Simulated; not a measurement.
A series of calculations on C₄H₉N

Part 1: Relaxation

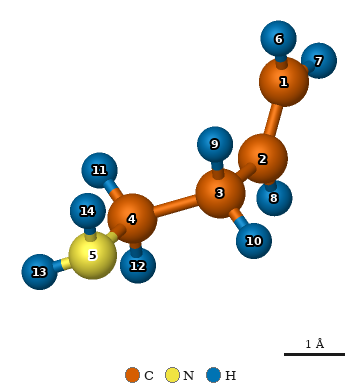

C$_{4}$H$_{9}$N, before the relaxation. A ball-and-stick model, seen from a free direction.

The run was meant to prepare an end point of a later path (torsion) calculation, from a guessed geometry; whether the relaxed structure still is that end point isn't judged here.

The calculation used RHF/def2-mTZVP.

Input
```yaml
crystal:
  periodic: [false, false, false]
  atoms:
    - { symbol: C, position_ang: [-0.7134, 1.7109, 1.5203] }
    - { symbol: C, position_ang: [-1.0566, 0.7782, 0.6369] }
    - { symbol: C, position_ang: [-0.183, 0.3562, -0.501] }
    - { symbol: C, position_ang: [0.3601, -1.0964, -0.339] }
    - { symbol: "N", position_ang: [1.1486, -1.5264, -1.4605] }
    - { symbol: H, position_ang: [0.1706, 2.3248, 1.4557] }
    - { symbol: H, position_ang: [-1.4337, 2.0264, 2.2992] }
    - { symbol: H, position_ang: [-1.9671, 0.2793, 0.718] }
    - { symbol: H, position_ang: [0.7384, 1.0192, -0.4935] }
    - { symbol: H, position_ang: [-0.6893, 0.4872, -1.4088] }
    - { symbol: H, position_ang: [0.8157, -1.2446, 0.6298] }
    - { symbol: H, position_ang: [-0.5733, -1.7538, -0.2938] }
    - { symbol: H, position_ang: [1.4037, -2.4527, -1.3048] }
    - { symbol: H, position_ang: [1.9662, -0.9377, -1.4295] }
basis:
  gaussian: { orbitals: def2-mTZVP }
hamiltonian:
  xc: hf
relax:
  f_tol: 0.015
  max_steps: 40
```

Run as
```bash
dft run input.yaml --threads 2 --pin off --max-ram 3072MiB --backend cpu --events-out ev --progress --plain --runs-dir out
```

What does the optimiser find from here?

The energy falls by 0.367 eV in 8 accepted moves (10 points after the start). Largest force component: 3.8 eV/Å at the start, 0.013 eV/Å at the end. The line search rejected the trial steps at points 3, 7 of the run, counted from 0. H13 moves most after the best rigid fit: 0.096 Å. Largest moves by element: H 0.096 Å, C 0.082 Å, N 0.033 Å. Some distances before and after: C4–H12 1.143 → 1.084 Å, C3–H9 1.135 → 1.085 Å, C2–H8 1.041 → 1.079 Å, C3–H10 1.048 → 1.085 Å. Bond angles that change, for instance: C4–N5–H14 104.3° → 110.4°, C4–C3–H9 105.1° → 109.7°, C3–C4–H12 104.8° → 109.2°. Cost: 20 s on 2 threads of AMD EPYC 7B13 (Zen 3), with other jobs on the host, peak memory 0.27 GiB.

History of the run:

```
step  E − E(0), eV  largest force component, eV/Å      note
   0        0.0000                         3.7530          
   1       -0.1975                         1.8304          
   2       -0.3256                         0.8593          
   3       -0.3113                         0.8332  rejected
   4       -0.3523                         0.3741          
   5       -0.3564                         0.1897          
   6       -0.3609                         0.1796          
   7       -0.3541                         0.5325  rejected
   8       -0.3669                         0.0402          
   9       -0.3671                         0.0154          
  10       -0.3672                         0.0126
```

The structure at the end:

```xyz
14

C    -0.7774    1.7610    1.5121
C    -1.0270    0.7942    0.6554
C    -0.1185    0.3578   -0.4574
C     0.3240   -1.0953   -0.3119
N     1.1227   -1.5053   -1.4580
H     0.1316    2.3348    1.4705
H    -1.4746    2.0218    2.2862
H    -1.9570    0.2545    0.7412
H     0.7524    1.0046   -0.4922
H    -0.6277    0.4612   -1.4095
H     0.8428   -1.2158    0.6382
H    -0.5526   -1.7321   -0.2735
H     1.3628   -2.4747   -1.3885
H     1.9853   -0.9961   -1.4837
```

After the run, drawn alike:

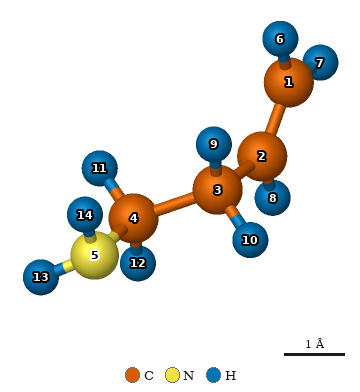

Limits of the set-up: Hartree-Fock leaves out electron correlation.

Part 2: Relaxation

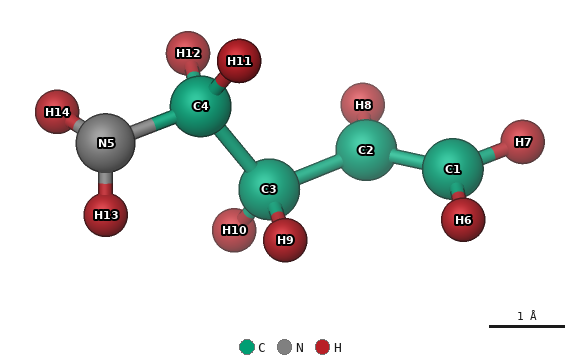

C₄H₉N, before the relaxation. A ball-and-stick model, seen at a tilt.

The run was meant to prepare an end point of a later path (torsion) calculation, from a guessed geometry; whether the relaxed structure still is that end point isn't judged here.

The calculation used an electronic-structure code, RHF/def2-mTZVP.

Input file:
```yaml
crystal:
  periodic: [false, false, false]
  atoms:
    - { symbol: C, position_ang: [-0.7134, 1.7109, 1.5203] }
    - { symbol: C, position_ang: [-1.0566, 0.7782, 0.6369] }
    - { symbol: C, position_ang: [-0.183, 0.3562, -0.501] }
    - { symbol: C, position_ang: [0.3601, -1.0964, -0.339] }
    - { symbol: "N", position_ang: [1.1486, -1.5264, -1.4605] }
    - { symbol: H, position_ang: [0.1706, 2.3248, 1.4557] }
    - { symbol: H, position_ang: [-1.4337, 2.0264, 2.2992] }
    - { symbol: H, position_ang: [-1.9671, 0.2793, 0.718] }
    - { symbol: H, position_ang: [0.7384, 1.0192, -0.4935] }
    - { symbol: H, position_ang: [-0.6893, 0.4872, -1.4088] }
    - { symbol: H, position_ang: [0.8157, -1.2446, 0.6298] }
    - { symbol: H, position_ang: [-0.5733, -1.7538, -0.2938] }
    - { symbol: H, position_ang: [1.21804, -0.77708, -2.07779] }
    - { symbol: H, position_ang: [0.60354, -2.26373, -1.87914] }
basis:
  gaussian: { orbitals: def2-mTZVP }
hamiltonian:
  xc: hf
relax:
  f_tol: 0.015
  max_steps: 40
```

Launched with:
```bash
dft run input.yaml --threads 2 --pin off --max-ram 3072MiB --backend cpu --events-out ev --progress --plain --runs-dir out
```

> What does the optimiser find from here?

The largest move after the best rigid fit is that of H13, 0.82 Å. By element the largest moves are H 0.82 Å, N 0.19 Å, C 0.11 Å. Near-neighbour distances that change, for instance: C4–H12 1.143 → 1.084 Å, C3–H9 1.135 → 1.085 Å, C3–H10 1.048 → 1.088 Å, C2–H8 1.041 → 1.078 Å. Bond angles that change, for instance: N5–C4–H11 115.3° → 108.2°, C4–N5–H14 104.3° → 110.8°, C3–C4–H12 104.8° → 109.5°. Among other motions, groups turn about C4–N5 by about 60°. Over 14 geometry steps the energy falls by 12.1 kcal/mol. Largest force component: 3.4 eV/Å at the start, 0.0077 eV/Å at the end. The run took 26 s on 2 threads of AMD EPYC 7B13 (Zen 3), with other jobs on the host, peak memory 0.26 GiB.

Step by step:

| step | E − E(0), kcal/mol | largest force component, eV/Å |
| --- | --- | --- |
| 0 | 0.00 | 3.4091 |
| 1 | -5.10 | 2.0515 |
| 2 | -7.57 | 1.5108 |
| 3 | -8.67 | 0.6178 |
| 4 | -8.82 | 0.9507 |
| 5 | -9.57 | 0.1914 |
| 6 | -10.33 | 0.2254 |
| 7 | -10.62 | 0.7759 |
| 8 | -11.13 | 0.3991 |
| 9 | -11.83 | 0.3376 |
| 10 | -12.03 | 0.0574 |
| 11 | -12.04 | 0.0261 |
| 12 | -12.05 | 0.0401 |
| 13 | -12.05 | 0.0176 |
| 14 | -12.05 | 0.0077 |

The structure at the end:

```xyz
14

C    -0.7386    1.7727    1.4790
C    -1.0481    0.7740    0.6805
C    -0.2333    0.3122   -0.4931
C     0.2584   -1.1312   -0.3358
N     1.0102   -1.6594   -1.4617
H     0.1519    2.3589    1.3361
H    -1.3651    2.0470    2.3072
H    -1.9543    0.2211    0.8709
H     0.6152    0.9738   -0.6343
H    -0.8369    0.3782   -1.3955
H     0.8801   -1.2021    0.5482
H    -0.5892   -1.7850   -0.1642
H     1.8277   -1.1062   -1.6323
H     0.4606   -1.6338   -2.2988
```

The end point in the same view:

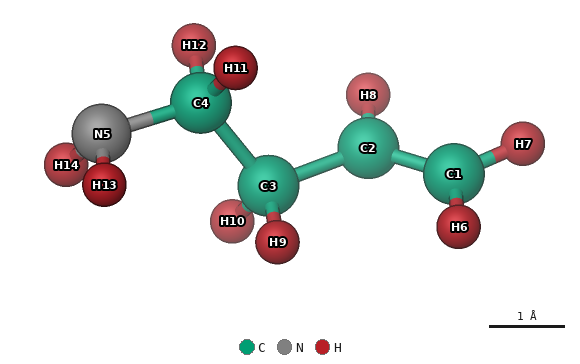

Limits of the set-up: Hartree-Fock leaves out electron correlation.

Part 3: Path

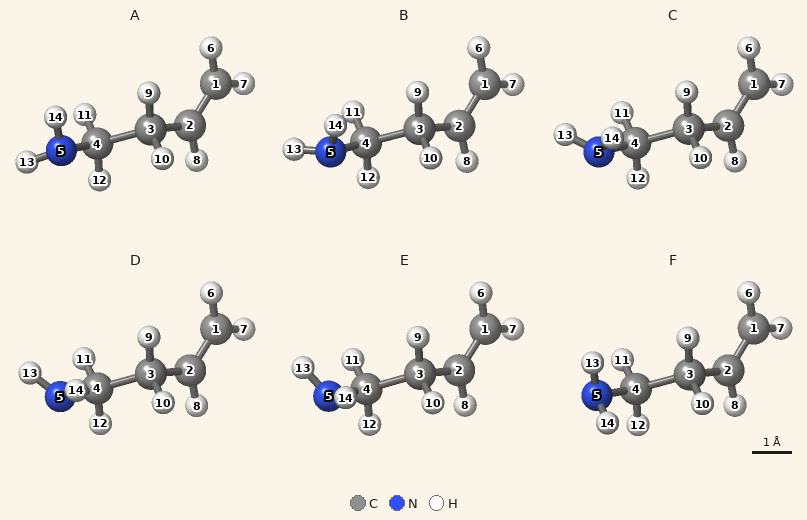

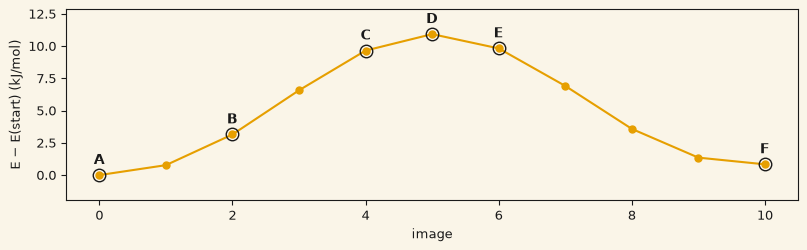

A search for the minimum-energy path of C₄H₉N by the nudged elastic band. Images are numbered from 0 (start) to 10 (end). Frames A to F are images 0, 2, 4, 5, 6, 10. A ball-and-stick model, seen from a free direction.

Level of theory: RHF/def2-mTZVP. Run with 9 movable images; climbing image; force threshold 0.03 eV/Å; iteration limit 60; starting path by image-dependent pair potential.

> Describe the mechanism and the energy profile.

The motion is a rotation about the C4–N5 bond by about 125°. No bond forms or breaks between the ends. Among the angles between lasting bonds that change up to the highest image: N5–C4–H11 113.2° → 110.6°, C3–C4–N5 110.6° → 112.7°. The highest point, image 5, lies 10.9 kJ/mol above the start and 10.1 kJ/mol above the end; the end is at +0.8 kJ/mol relative to the start. The band converged in 6 iterations, with a climbing image at the top. At the top, the vibrational analysis gives one imaginary mode (293i cm⁻¹), as a transition state must have.

Limits of the set-up: Hartree-Fock leaves out electron correlation.
